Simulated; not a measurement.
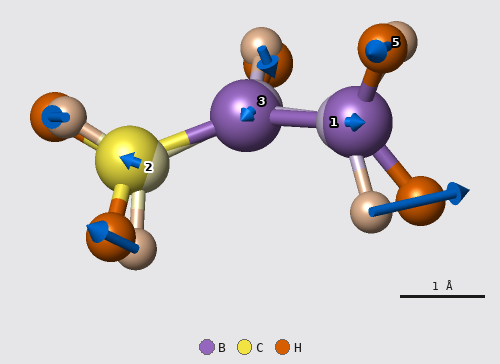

This is a relaxation of CH₅B₂ (multiplicity 2). The starting structure is drawn faded, the final one solid; blue arrows show the displacements, 2 times their true length. The two geometries are superimposed by the best rigid fit.

Style: ball-and-stick. Shown at a tilt.

All numbers below come from an electronic-structure code, UKS PBE-D4/def2-SVP. Set-up: force threshold 0.03 eV/Å; at most 250 steps.

Describe the change and its energy.

Over 11 accepted moves (14 points after the start) the energy falls by 64.8 kJ/mol. Largest force component: 2.6 eV/Å at the start, 0.015 eV/Å at the end. The line search rejected the trial steps at points 4, 12, 13 of the run, counted from 0. The largest move after the best rigid fit is that of an H atom, 0.75 Å. By element the largest moves are H 0.75 Å, C 0.13 Å, B 0.13 Å. Among the contacts that change: B–B 1.515 → 1.657 Å, B–H 1.150 → 1.235 Å, C–H 1.060 → 1.106 Å, B–H 1.199 → 1.225 Å. Bond angles that change, for instance: B–B–C 121.5° → 130.2°, B–B–H 118.9° → 111.0°, H–C–H 119.0° → 113.7°. Among other motions, groups turn about B–B by about 40°. The run took 29 s on 2 threads of Intel Xeon Platinum 8259CL @ 2.50GHz (shared host).
